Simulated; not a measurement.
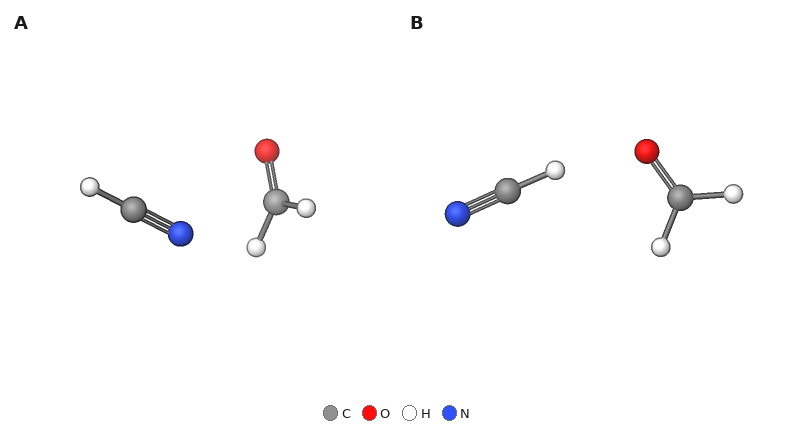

2 stationary structures of one formula. Geometries: PBE-D4/def2-SVP. Electronic energies: PBE-D4/def2-SVP, without zero-point energy. No frequency run is at hand to confirm each as a minimum.

Question: Rank them by energy, lowest first.

Answer: B is lowest (Cs); A lies 4.0 kcal/mol above it. A is `C#N.C=O`, B is `C#N.C=O`.

Of two timed runs behind this (inputs of 7 atoms), the shorter took 13 s of wall time and the longer 38 s, on 2 threads (processor not recorded). The program was a development build.
